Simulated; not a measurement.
CH₅F₂NSi (SMILES N[SiH2]C(F)F)

Input file:

```
crystal:
  periodic: [false, false, false]
  atoms:
    - {symbol: N, position_ang: [-0.195269, 0.563169, 1.541335]}
    - {symbol: Si, position_ang: [-0.604140, 0.371664, -0.105915]}
    - {symbol: C, position_ang: [0.776624, -0.643137, -0.964912]}
    - {symbol: F, position_ang: [0.895803, -1.861112, -0.343418]}
    - {symbol: F, position_ang: [0.454748, -0.885669, -2.270884]}
    - {symbol: H, position_ang: [-0.183656, -0.210237, 2.184631]}
    - {symbol: H, position_ang: [-0.314925, 1.444298, 2.009709]}
    - {symbol: H, position_ang: [-1.861905, -0.373692, -0.380344]}
    - {symbol: H, position_ang: [-0.654741, 1.723570, -0.715640]}
    - {symbol: H, position_ang: [1.770560, -0.180053, -0.951760]}
basis:
  gaussian: {orbitals: def2-TZVPP}
hamiltonian: {xc: pbe0, dispersion: d4}
output: {orbitals: {seedname: orbitals}}
```

Launched as:

```sh
dft run in.yaml --threads 4 --pin off --events-out ev --progress --plain --max-ram 10444MiB
```

Geometry: PBE0-D4/def2-TZVP.

Method: RKS PBE0-D4/def2-TZVPP.

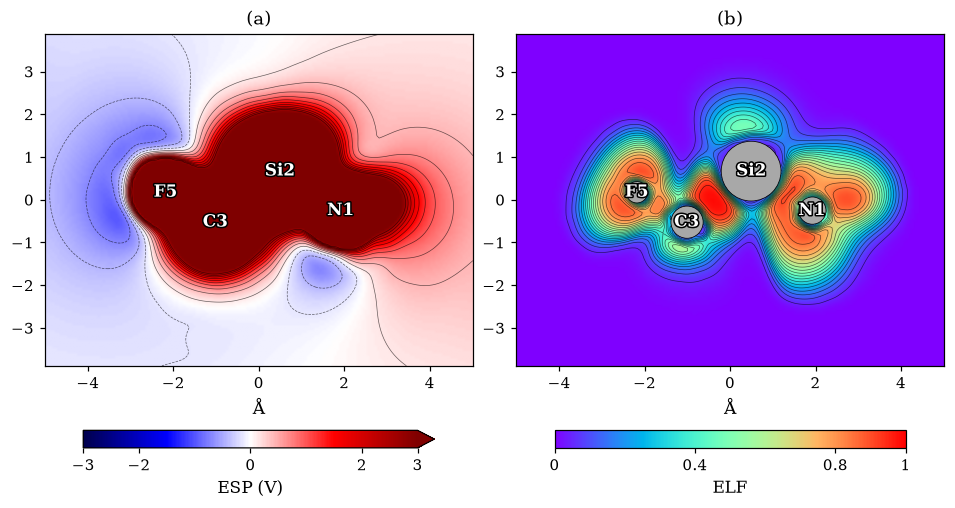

Figure 1. (a) molecular electrostatic potential; (b) ELF on the plane of atoms Si2, C3 and F5. Grey discs cover the atomic cores in the ELF map.

### What does the map show?

- Atoms in the plane: N, Si, C and F.
- C–F (1.37 Å): the ELF peaks at about 0.85 between the atoms; a shared but strongly polarised pair.
- Si–N (1.71 Å): the ELF peaks at about 0.90 between the atoms (a shared but strongly polarised pair).
- C–Si (1.92 Å): the ELF peaks at about 1 between the atoms; localised, covalent bonding.
- The ELF also peaks beside N1 and F5, away from the bonds: lone-pair regions.
- In this plane, outside the dense part of the molecule, the potential is most negative (−1.0 V) near F5.

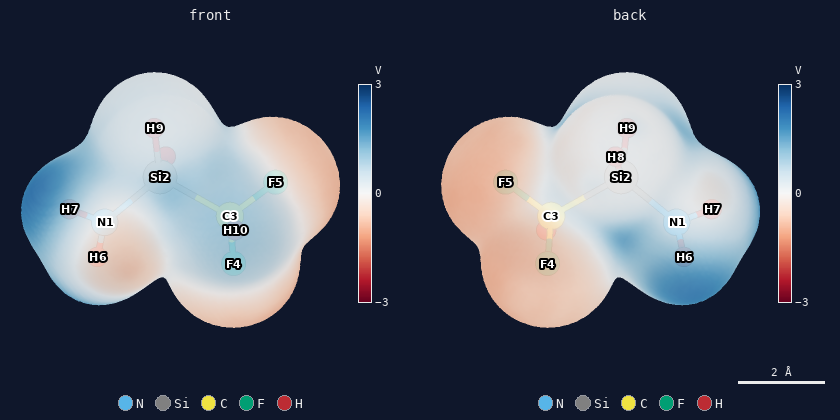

Figure 2. The electrostatic potential painted on the density surface at 0.002 e/bohr³, seen from the front and from behind; the colour scale runs from red (negative) to blue (positive).

### Which sites attract a positive test charge, and which a negative one?

A positive charge is drawn to the negative regions and a negative charge to the positive ones. The most negative region (about −1.0 V, or −23 kcal/mol for a unit charge) lies over F4 and F5, the most positive (about +2.1 V, or +48 kcal/mol for a unit charge) over H7.

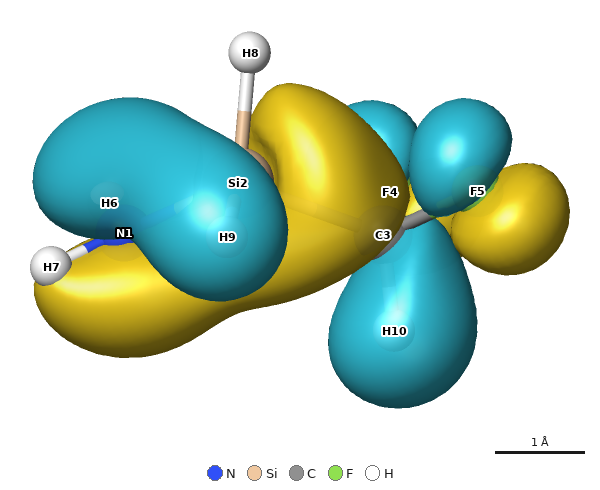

Figure 3. The HOMO−1 at ±0.08 Å⁻³ᐟ² (yellow and cyan are the two phases), seen from one side.

### Where does this orbital lie, and at what energy?

It lies mainly on N1 (about 20 %), C3 (about 20 %), Si2 (about 20 %), F4 (about 15 %), F5 (about 15 %) and H10 (about 5 %). Its energy is −8.77 eV.

Time and hardware: the PBE0-D4/def2-TZVPP single point behind this (10 atoms in its input) took 2.3 s of wall time on 4 threads of AMD EPYC 7B13. The host was shared, so the time is rough. The program was a development build.
